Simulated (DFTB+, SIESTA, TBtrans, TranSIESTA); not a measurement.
# Green-function transport: hexatrienedithiolate between two C chains (relaxed at zero bias, lead layers held)

Which level of theory is enough for the transmission of hexatrienedithiolate between two C chains (relaxed at zero bias, lead layers held)? The current runs along the third cell vector; the first and last atoms are layers of the leads.

Calculated with SIESTA 5.4.2, TranSIESTA 5.4.2, TBtrans 5.4.2, DFTB+ 25.1 with libNEGF and DFTB+ 25.1; PBE, numerical atomic orbitals (DZP), PseudoDojo norm-conserving files converted to PSML; other levels are named step by step, in the first sound run; inputs show where later runs differ.

### 1. The structure

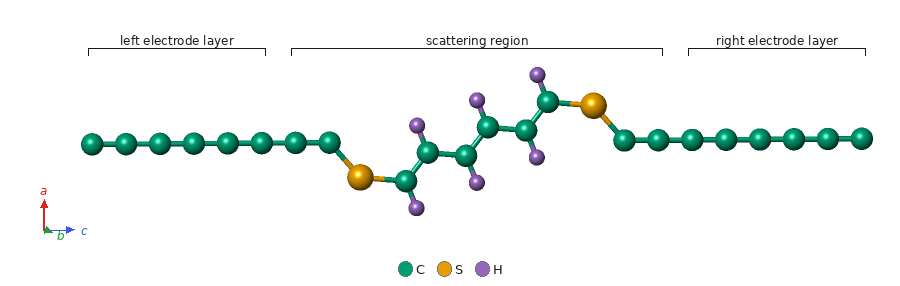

The starting structure, seen from the side, with the c axis across the page (carbon teal, sulfur orange, hydrogen purple).

The cell holds 30 atoms: 22 C, 2 S and 6 H. Cell: a = 11.441 Å, b = 9.000 Å, c = 30.329 Å, α = 90.0°, β = 90.0°, γ = 90.0°. Regions: left electrode layer, 6 atoms (6 C); scattering region, 18 atoms (10 C, 2 S and 6 H); right electrode layer, 6 atoms (6 C). Vacuum lies along a and b. The structure's axis is c.

### 2. Relaxing the channel

The cell was put together by a script, and a conductance hangs on how the channel binds, so the channel relaxes first, in a cell of fixed length. The input lists the atoms that are held; the electrode layers are among them, since they must match the electrode run.

RELAX.fdf

```
SystemLabel RELAX
NumberOfAtoms 30
NumberOfSpecies 3
%block ChemicalSpeciesLabel
  1 6 C
  2 16 S
  3 1 H
%endblock ChemicalSpeciesLabel
LatticeConstant 1.0 Ang
%block LatticeVectors
  11.440659 0.000000 0.000000
  0.000000 9.000000 0.000000
  0.000000 0.000000 30.328982
%endblock LatticeVectors
AtomicCoordinatesFormat Ang
%block AtomicCoordinatesAndAtomicSpecies
  5.720330 4.500000 0.640000 1
  5.720330 4.500000 1.920000 1
  5.720330 4.500000 3.200000 1
  5.720330 4.500000 4.480000 1
  5.720330 4.500000 5.760000 1
  5.720330 4.500000 7.040000 1
  5.720330 4.500000 8.320000 1
  5.720330 4.500000 9.600000 1
  4.413928 4.499987 10.764394 2
  4.262035 4.499984 12.487368 1
  3.250007 4.499979 12.882304 3
  6.331074 4.499994 12.907013 3
  5.320505 4.499989 13.309719 1
  5.191500 4.499987 14.751636 1
  4.182136 4.499982 15.159432 3
  7.258533 4.499993 15.169550 3
  6.249169 4.499989 15.577346 1
  6.120162 4.499983 17.019262 1
  5.109593 4.499980 17.421967 3
  8.190659 4.499981 17.446682 3
  7.178630 4.499979 17.841616 1
  7.026733 4.499970 19.564590 2
  5.720330 4.500000 20.728982 1
  5.720330 4.500000 22.008982 1
  5.720330 4.500000 23.288982 1
  5.720330 4.500000 24.568982 1
  5.720330 4.500000 25.848982 1
  5.720330 4.500000 27.128982 1
  5.720330 4.500000 28.408982 1
  5.720330 4.500000 29.688982 1
%endblock AtomicCoordinatesAndAtomicSpecies
XC.Functional GGA
XC.Authors PBE
PAO.BasisSize DZP
PAO.EnergyShift 0.01 Ry
PAO.SplitNorm 0.15
Mesh.Cutoff 250 Ry
ElectronicTemperature 800 K
Spin non-polarized
MaxSCFIterations 100
SCF.MustConverge false
SCF.DM.Tolerance 0.0002
SCF.H.Tolerance 0.002 eV
SCF.Mixer.Method Pulay
SCF.Mixer.Weight 0.1
SCF.Mixer.History 10
WriteMullikenPop 1
%block kgrid.MonkhorstPack
  1 0 0 0.0
  0 1 0 0.0
  0 0 3 0.0
%endblock kgrid.MonkhorstPack
MD.TypeOfRun Broyden
MD.Steps 40
MD.MaxForceTol 0.05 eV/Ang
MD.MaxDispl 0.15 Ang
Geometry.Must.Converge false
WriteForces true
WriteMDXmol true
%block Geometry.Constraints
  atom [1 -- 6]
  atom [25 -- 30]
%endblock Geometry.Constraints
```

Started as:

```
$ OMP_NUM_THREADS=1 mpirun -n 2 siesta RELAX.fdf > relax.out
```

The program printed:

```text
[set-up: chosen lines alone; mixer, timer, moment and ruler lines and repeats of a warning are left out throughout]
                           *  WELCOME TO SIESTA  *
reinit: Reading from file RELAX.fdf
reinit: System Label: RELAX
%block PAO.Basis                 # Define Basis set
# WARNING: This information might be incomplete!
C                     2                    # Species label, number of l-shells
 n=2   0   2                         # n, l, Nzeta
   4.484      3.048
   1.000      1.000
 n=2   1   2 P   1                   # n, l, Nzeta, Polarization, NzetaPol
   5.436      3.692
   1.000      1.000
S                     2                    # Species label, number of l-shells
 n=3   0   2                         # n, l, Nzeta
   4.449      3.085
   1.000      1.000
 n=3   1   2 P   1                   # n, l, Nzeta, Polarization, NzetaPol
   5.501      3.851
   1.000      1.000
H                     1                    # Species label, number of l-shells
 n=1   0   2 P   1                   # n, l, Nzeta, Polarization, NzetaPol
   5.233      3.529
   1.000      1.000
%endblock PAO.Basis
siesta: System type = chain
initatomlists: Number of atoms, orbitals, and projectors:     30   342   242
redata: Spin configuration                          = none
redata: Mesh Cutoff                                 =   250.0000 Ry
redata: Max. number of SCF Iter                     =      100
Total number of electrons:   106.000000
siesta: k-grid: Number of k-points = 2
  [ 1 -- 6 ]
  [ 25 -- 30 ]
                        Begin Broyden opt. move =      0
Attempting to read DM from file... Failed...
InitMesh: MESH = 120 x 90 x 300 = 3240000
InitMesh: Mesh cutoff (required, used) =   250.000   270.414 Ry
[...]
iscf     Eharris(eV)        E_KS(eV)     FreeEng(eV)     dDmax    Ef(eV) dHmax(eV)
   scf:    1    -4242.984640    -4250.800827    -4250.925479  1.933847 -5.679149 11.488351
   scf:    2    -4268.293614    -4264.354259    -4264.389267  0.271996 -5.460236  6.416046
   scf:    3    -4267.824917    -4266.250716    -4266.288853  0.033782 -5.306233  4.264929
   scf:    4    -4268.935008    -4268.161073    -4268.207615  0.071509 -4.802902  1.881112
   scf:    5    -4268.575427    -4268.418375    -4268.469916  0.036947 -4.497211  1.133768
   scf:    6    -4268.551502    -4268.514556    -4268.567788  0.017502 -4.354440  0.306506
   scf:    7    -4268.524875    -4268.524899    -4268.578716  0.006171 -4.318604  0.238181
   scf:    8    -4268.532636    -4268.531561    -4268.586030  0.005777 -4.315767  0.109453
   scf:    9    -4268.531792    -4268.531782    -4268.586700  0.001465 -4.314305  0.082015
   scf:   10    -4268.533055    -4268.532602    -4268.587406  0.001445 -4.317484  0.010098
   scf:   11    -4268.532269    -4268.532442    -4268.587439  0.000459 -4.316919  0.007016
   scf:   12    -4268.532430    -4268.532441    -4268.587453  0.000472 -4.319263  0.005355
[... 103 or more further cycles, with the geometry moves between them ...]
   scf:    2    -4270.751149    -4270.756824    -4270.812106  0.001909 -4.339406  0.171508
   scf:    3    -4270.759484    -4270.759397    -4270.814864  0.001700 -4.338837  0.004998
   scf:    4    -4270.759263    -4270.759331    -4270.814866  0.000062 -4.338978  0.000981
SCF Convergence by DM+H criterion
max |DM_out - DM_in|         :     0.0000620044
max |H_out - H_in|      (eV) :     0.0009812842
SCF cycle converged after 4 iterations
[...]
siesta: E_KS(eV) =            -4270.7593
[...]
Max    0.054825    constrained
[...]
Begin Broyden opt. move =     26
[...]
InitMesh: MESH = 120 x 90 x 300 = 3240000
InitMesh: Mesh cutoff (required, used) =   250.000   270.414 Ry
[...]
iscf     Eharris(eV)        E_KS(eV)     FreeEng(eV)     dDmax    Ef(eV) dHmax(eV)
   scf:    1    -4270.759056    -4270.760860    -4270.815911  0.001207 -4.338111  0.040417
   scf:    2    -4270.739206    -4270.754122    -4270.808772  0.002667 -4.338604  0.289334
   scf:    3    -4270.761248    -4270.760952    -4270.816034  0.002402 -4.338271  0.006734
   scf:    4    -4270.760760    -4270.760858    -4270.816039  0.000075 -4.338410  0.000771
SCF Convergence by DM+H criterion
max |DM_out - DM_in|         :     0.0000752088
max |H_out - H_in|      (eV) :     0.0007706588
SCF cycle converged after 4 iterations
[...]
siesta: E_KS(eV) =            -4270.7609
[...]
Max    0.051848    constrained
[...]
Begin Broyden opt. move =     27
[...]
InitMesh: MESH = 120 x 90 x 300 = 3240000
InitMesh: Mesh cutoff (required, used) =   250.000   270.414 Ry
[...]
iscf     Eharris(eV)        E_KS(eV)     FreeEng(eV)     dDmax    Ef(eV) dHmax(eV)
   scf:    1    -4270.759749    -4270.763725    -4270.818096  0.002538 -4.336646  0.070118
   scf:    2    -4270.698393    -4270.743077    -4270.797227  0.004658 -4.338215  0.502072
   scf:    3    -4270.765768    -4270.764002    -4270.818492  0.004172 -4.337030  0.012171
   scf:    4    -4270.763654    -4270.763834    -4270.818511  0.000167 -4.337312  0.002125
   scf:    5    -4270.763839    -4270.763837    -4270.818513  0.000021 -4.337295  0.001207
SCF Convergence by DM+H criterion
max |DM_out - DM_in|         :     0.0000207729
max |H_out - H_in|      (eV) :     0.0012071048
SCF cycle converged after 5 iterations
[...]
siesta: E_KS(eV) =            -4270.7638
[...]
Max    0.040459    constrained
[...]
outcoor: Relaxed atomic coordinates (Ang):
[...]
siesta: Final energy (eV):
siesta:  Band Struct. =   -1327.880417
siesta:       Kinetic =    2702.205653
siesta:       Hartree =    6245.640714
siesta:         Edftu =       0.000000
siesta:       Eso     =       0.000000
siesta:    Ext. field =       0.000000
siesta:         Exch. =   -1362.480702
siesta:         Corr. =    -124.895020
siesta:     Bulk bias =       0.000000
siesta:   Exch.-corr. =   -1487.375723
siesta:  Ion-electron =  -14914.097085
siesta:       Ion-ion =    3182.862605
siesta:       Ekinion =       0.000000
siesta: D3 dispersion =       0.000000
siesta:         Total =   -4270.763837
siesta:         Fermi =      -4.337295
siesta: Atomic forces (eV/Ang):
siesta:      1   -0.001019   -0.000000    1.851898
siesta:      2   -0.001414    0.000000   -1.912875
siesta:      3   -0.003762   -0.000000    2.055515
siesta:      4    0.067816    0.000001   -2.342689
siesta:      5    0.070345   -0.000002    2.783455
siesta:      6   -0.054013    0.000010    0.801576
siesta:      7   -0.030450   -0.000002    0.004662
siesta:      8   -0.039360   -0.000003   -0.015794
siesta:      9   -0.038126   -0.000012    0.005109
siesta:     10   -0.021765   -0.000001    0.005689
siesta:     11   -0.018259   -0.000002    0.025047
siesta:     12   -0.020986    0.000001    0.008784
siesta:     13   -0.024995    0.000001   -0.001709
siesta:     14   -0.001666    0.000003    0.010486
siesta:     15    0.001422    0.000004    0.010729
siesta:     16   -0.000860    0.000002   -0.010789
siesta:     17    0.000647    0.000001   -0.010233
siesta:     18    0.026874    0.000004    0.000739
siesta:     19    0.019996    0.000001   -0.008361
siesta:     20    0.019839   -0.000002   -0.026106
siesta:     21    0.020007   -0.000001   -0.003713
siesta:     22    0.036827   -0.000012   -0.004900
siesta:     23    0.040459   -0.000002    0.014931
siesta:     24    0.030506   -0.000002   -0.005758
siesta:     25    0.053898    0.000005   -0.801204
siesta:     26   -0.070335   -0.000001   -2.783136
siesta:     27   -0.067824    0.000002    2.342646
siesta:     28    0.003763   -0.000000   -2.055255
siesta:     29    0.001414    0.000000    1.912981
siesta:     30    0.001020   -0.000000   -1.851722
siesta: ----------------------------------------
siesta:    Tot   -0.000003   -0.000009    0.000003
[...]
WARNING: BASIS_ENTHALPY and BASIS_HARRIS_ENTHALPY files are deprecated. They will be removed in future releases.
[...]
Mulliken Atomic Populations:
Atom #   charge [q] valence [e]  Species
     1    -0.003910    4.003910  C
     2    -0.006210    4.006210  C
     3    -0.007227    4.007227  C
     4    -0.011295    4.011295  C
     5    -0.021632    4.021632  C
     6    -0.026256    4.026256  C
     7    -0.000079    4.000079  C
     8    -0.092564    4.092564  C
     9     0.175502    5.824498  S
    10     0.200647    3.799353  C
    11    -0.195355    1.195355  H
    12    -0.217535    1.217535  H
    13     0.203581    3.796419  C
    14     0.217653    3.782347  C
    15    -0.215302    1.215302  H
    16    -0.215302    1.215302  H
    17     0.217662    3.782338  C
    18     0.203591    3.796409  C
    19    -0.217535    1.217535  H
    20    -0.195365    1.195365  H
    21     0.200660    3.799340  C
    22     0.175479    5.824521  S
    23    -0.092581    4.092581  C
    24    -0.000079    4.000079  C
    25    -0.026263    4.026263  C
    26    -0.021636    4.021636  C
    27    -0.011304    4.011304  C
    28    -0.007225    4.007225  C
    29    -0.006217    4.006217  C
    30    -0.003906    4.003906  C
--------------------
 Total    -0.000000
[...]
Job completed
Job completed
```

Run time: 8.2 min. Hardware: 2 MPI ranks of Intel Xeon Platinum 8488C (Sapphire Rapids), shared host; peak memory 0.88 GiB.

Step by step (22 of 27):

| step | energy less that of the first step (eV) |
| --- | --- |
| 1 | 0.0000 |
| 2 | -0.8782 |
| 3 | -1.1895 |
| 5 | -1.5642 |
| 6 | -1.7004 |
| 7 | -1.8037 |
| 8 | -1.9310 |
| 10 | -2.0082 |
| 11 | -2.0354 |
| 12 | -2.0526 |
| 13 | -2.0815 |
| 15 | -2.1002 |
| 16 | -2.1171 |
| 17 | -2.1598 |
| 18 | -2.1802 |
| 20 | -2.1997 |
| 21 | -2.2122 |
| 22 | -2.2149 |
| 23 | -2.2202 |
| 25 | -2.2258 |
| 26 | -2.2270 |
| 27 | -2.2286 |

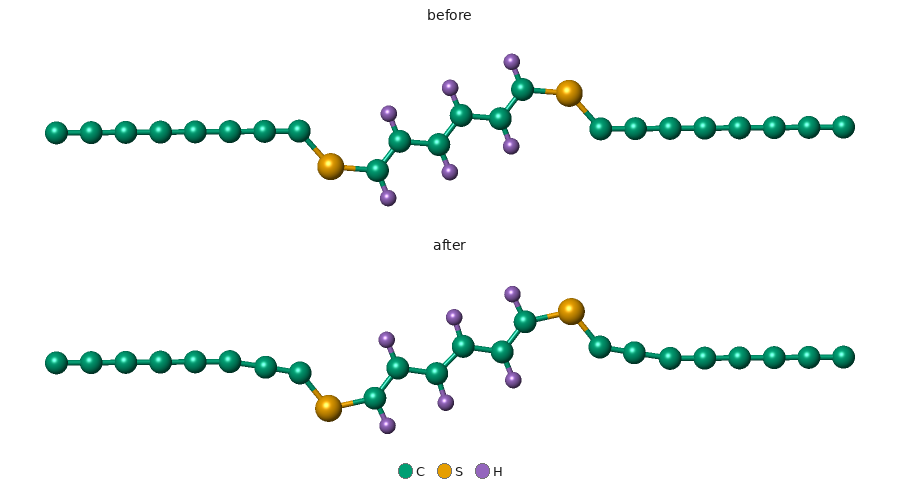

Before and after, at one scale.

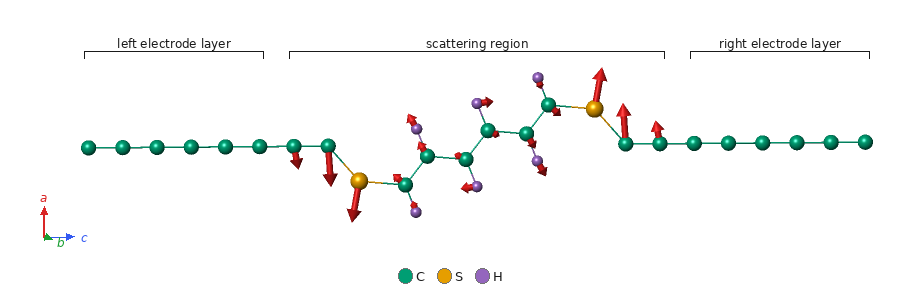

Displacements in the relaxation, exaggerated; the longest in the cell stands for 0.43 Å.

The atoms that moved most (Å):

| atom | dx | dy | dz | length |
| --- | --- | --- | --- | --- |
| C8 | -0.433 | 0.000 | 0.031 | 0.434 |
| C23 | 0.433 | 0.000 | -0.031 | 0.434 |
| S22 | 0.427 | 0.000 | 0.077 | 0.434 |
| S9 | -0.427 | 0.000 | -0.077 | 0.434 |
| C24 | 0.215 | 0.000 | -0.042 | 0.219 |
| C7 | -0.215 | 0.000 | 0.042 | 0.219 |
| H12 | 0.141 | 0.000 | -0.080 | 0.162 |
| H19 | -0.141 | 0.000 | 0.080 | 0.162 |

Final coordinates:

```cif
data_structure
_symmetry_space_group_name_H-M 'P 1'
_symmetry_Int_Tables_number 1
_cell_length_a 11.4407
_cell_length_b 9.0000
_cell_length_c 30.3290
_cell_angle_alpha 90.000
_cell_angle_beta 90.000
_cell_angle_gamma 90.000
_cell_volume 3122.85
loop_
_atom_site_label
_atom_site_type_symbol
_atom_site_fract_x
_atom_site_fract_y
_atom_site_fract_z
_atom_site_occupancy
C1 C 0.50000 0.50000 0.02110 1
C2 C 0.50000 0.50000 0.06331 1
C3 C 0.50000 0.50000 0.10551 1
C4 C 0.50000 0.50000 0.14771 1
C5 C 0.50000 0.50000 0.18992 1
C6 C 0.50000 0.50000 0.23212 1
C7 C 0.48123 0.50000 0.27570 1
C8 C 0.46215 0.50000 0.31754 1
S9 S 0.34849 0.50000 0.35238 1
C10 C 0.37986 0.50000 0.40854 1
H11 H 0.29141 0.50000 0.42397 1
H12 H 0.56573 0.50000 0.42294 1
C13 C 0.47540 0.50000 0.43652 1
C14 C 0.45687 0.50000 0.48388 1
H15 H 0.36396 0.50000 0.49491 1
H16 H 0.63604 0.50000 0.50509 1
C17 C 0.54313 0.50000 0.51612 1
C18 C 0.52459 0.50000 0.56348 1
H19 H 0.43427 0.50000 0.57706 1
H20 H 0.70859 0.50000 0.57604 1
C21 C 0.62014 0.50000 0.59146 1
S22 S 0.65151 0.49999 0.64762 1
C23 C 0.53785 0.50000 0.68246 1
C24 C 0.51877 0.50000 0.72430 1
C25 C 0.50000 0.50000 0.76788 1
C26 C 0.50000 0.50000 0.81008 1
C27 C 0.50000 0.50000 0.85229 1
C28 C 0.50000 0.50000 0.89449 1
C29 C 0.50000 0.50000 0.93669 1
C30 C 0.50000 0.50000 0.97890 1
```

Numbers from this step:

| Item | Value |
| --- | --- |
| free energy | -4270.8185 eV |
| Fermi energy | -4.337 eV |
| orbitals | 342 |
| largest force component on a free atom | 0.04046 eV/Å |
| geometry steps | 28 |

The path lists 27 of the run's 28 geometries; the energy of the last one is missing from the table. From the first geometry to the last the energy changes by -2.23 eV.

### 3. One principal layer of the lead

This step: PBE, numerical atomic orbitals (DZP), PseudoDojo norm-conserving files converted to PSML; periodic bulk run (SIESTA 5.4.2).

System of this step: principal layer of the lead. The cell holds 6 atoms: 6 C. Its edges and angles: a = 11.441 Å, b = 9.000 Å, c = 7.680 Å, α = 90.0°, β = 90.0°, γ = 90.0°. Vacuum lies along a and b. The structure's axis is c.

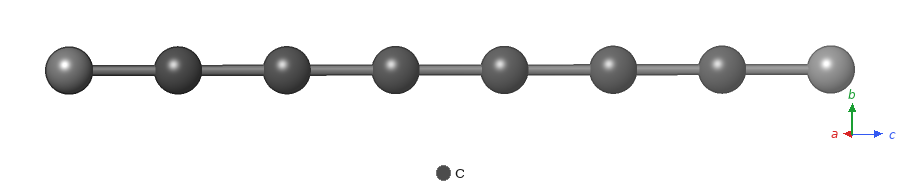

The cell of this step (carbon dark grey). Some periodic images of atoms are drawn too.

The half-infinite leads enter through self-energies, which come from the Hamiltonian of one bulk principal layer. This run also gives the lead's Fermi level, to which the junction is matched.

ELEC.fdf

```
SystemLabel ELEC
NumberOfAtoms 6
NumberOfSpecies 3
%block ChemicalSpeciesLabel
  1 6 C
  2 16 S
  3 1 H
%endblock ChemicalSpeciesLabel
LatticeConstant 1.0 Ang
%block LatticeVectors
  11.440659 0.000000 0.000000
  0.000000 9.000000 0.000000
  0.000000 0.000000 7.680000
%endblock LatticeVectors
AtomicCoordinatesFormat Ang
%block AtomicCoordinatesAndAtomicSpecies
  5.720330 4.500000 0.640000 1
  5.720330 4.500000 1.920000 1
  5.720330 4.500000 3.200000 1
  5.720330 4.500000 4.480000 1
  5.720330 4.500000 5.760000 1
  5.720330 4.500000 7.040000 1
%endblock AtomicCoordinatesAndAtomicSpecies
XC.Functional GGA
XC.Authors PBE
PAO.BasisSize DZP
PAO.EnergyShift 0.01 Ry
PAO.SplitNorm 0.15
Mesh.Cutoff 250 Ry
ElectronicTemperature 300 K
Spin non-polarized
MaxSCFIterations 200
SCF.MustConverge true
SCF.DM.Tolerance 0.0001
SCF.H.Tolerance 0.001 eV
SCF.Mixer.Method Pulay
SCF.Mixer.Weight 0.1
SCF.Mixer.History 10
WriteMullikenPop 1
%block kgrid.MonkhorstPack
  1 0 0 0.0
  0 1 0 0.0
  0 0 40 0.0
%endblock kgrid.MonkhorstPack
Diag.ParallelOverK true
TS.HS.Save true
TS.DE.Save true
```

Started as:

```
$ OMP_NUM_THREADS=1 mpirun -n 2 siesta ELEC.fdf > dzp.lead.out
```

The program printed:

```text
[set-up: chosen lines alone; mixer, timer, moment and ruler lines and repeats of a warning are left out throughout]
                           *  WELCOME TO SIESTA  *
reinit: Reading from file ELEC.fdf
reinit: System Label: ELEC
%block PAO.Basis                 # Define Basis set
# WARNING: This information might be incomplete!
C                     2                    # Species label, number of l-shells
 n=2   0   2                         # n, l, Nzeta
   4.484      3.048
   1.000      1.000
 n=2   1   2 P   1                   # n, l, Nzeta, Polarization, NzetaPol
   5.436      3.692
   1.000      1.000
S                     2                    # Species label, number of l-shells
 n=3   0   2                         # n, l, Nzeta
   4.449      3.085
   1.000      1.000
 n=3   1   2 P   1                   # n, l, Nzeta, Polarization, NzetaPol
   5.501      3.851
   1.000      1.000
H                     1                    # Species label, number of l-shells
 n=1   0   2 P   1                   # n, l, Nzeta, Polarization, NzetaPol
   5.233      3.529
   1.000      1.000
%endblock PAO.Basis
siesta: System type = chain
initatomlists: Number of atoms, orbitals, and projectors:      6    78    48
redata: Spin configuration                          = none
redata: Mesh Cutoff                                 =   250.0000 Ry
redata: Max. number of SCF Iter                     =      200
Total number of electrons:    24.000000
siesta: k-grid: Number of k-points = 21
Attempting to read DM from file... Failed...
InitMesh: MESH = 120 x 90 x 80 = 864000
InitMesh: Mesh cutoff (required, used) =   250.000   276.377 Ry
[...]
iscf     Eharris(eV)        E_KS(eV)     FreeEng(eV)     dDmax    Ef(eV) dHmax(eV)
   scf:    1     -981.217787     -973.692710     -973.696396  1.930714 -6.345003  3.826156
   scf:    2     -973.997832     -973.847327     -973.851012  0.010753 -6.102167  3.251897
   scf:    3     -974.534848     -974.262628     -974.266309  0.067552 -4.763686  0.082286
   scf:    4     -974.116046     -974.200446     -974.204129  0.031339 -5.418907  1.286110
   scf:    5     -974.304414     -974.263055     -974.266736  0.028363 -4.840224  0.020237
   scf:    6     -974.263069     -974.263062     -974.266743  0.000130 -4.836341  0.012994
mix: Pulay -- inversion failed, > SVD [rank/size] 2 / 5
   scf:    7     -974.263072     -974.263068     -974.266749  0.000303 -4.830394  0.000169
   scf:    8     -974.263068     -974.263068     -974.266749  0.000005 -4.830448  0.000094
SCF Convergence by DM+H criterion
max |DM_out - DM_in|         :     0.0000046517
max |H_out - H_in|      (eV) :     0.0000941477
SCF cycle converged after 8 iterations
[...]
siesta: E_KS(eV) =             -974.2631
[...]
Max    0.004795    constrained
[...]
siesta: Final energy (eV):
siesta:  Band Struct. =    -314.489354
siesta:       Kinetic =     656.708839
siesta:       Hartree =    1424.907241
siesta:         Edftu =       0.000000
siesta:       Eso     =       0.000000
siesta:    Ext. field =       0.000000
siesta:         Exch. =    -314.771455
siesta:         Corr. =     -28.551748
siesta:     Bulk bias =       0.000000
siesta:   Exch.-corr. =    -343.323204
siesta:  Ion-electron =   -3447.453200
siesta:       Ion-ion =     734.897255
siesta:       Ekinion =       0.000000
siesta: D3 dispersion =       0.000000
siesta:         Total =    -974.263068
siesta:         Fermi =      -4.830448
[...]
WARNING: BASIS_ENTHALPY and BASIS_HARRIS_ENTHALPY files are deprecated. They will be removed in future releases.
[...]
Mulliken Atomic Populations:
Atom #   charge [q] valence [e]  Species
     1     0.000022    3.999978  C
     2    -0.000044    4.000044  C
     3     0.000022    3.999978  C
     4     0.000022    3.999978  C
     5    -0.000044    4.000044  C
     6     0.000022    3.999978  C
--------------------
 Total    -0.000000
[...]
Job completed
Job completed
```

Run time: 8.1 s. Hardware: 2 MPI ranks; peak memory 0.45 GiB.

This step gave:

```yaml
free_energy: -974.2667 eV
fermi_energy: -4.830 eV
orbitals: 78
largest_coupling_past_the_next_principal_layer: 0 eV
```

SIESTA lists orbital radii in bohr. The longest on the lead's atoms, 5.44 bohr, is 2.88 Å, so two such orbitals overlap up to 5.75 Å; the nearest atoms of layers two apart are 8.96 Å apart. The projectors of the pseudopotentials let the Hamiltonian reach a little farther than the overlap.

A principal layer may touch only the next one. The stored Hamiltonian has no element past the next layer.

(Part 1 of 4 ends here.)

[Logs are printed without paths, hosts, clocks, repeated set-up lines and the standing remarks that a program may print on its own settings, such as how far it seeks lower states.]

[Hosts, paths, dates, database ids (printed as entryN), source tags and the programs' standing remarks are cut or masked in the printed files.]

[The hand estimate by Mott's formula is printed only where it lies within 25 % of the full integral.]
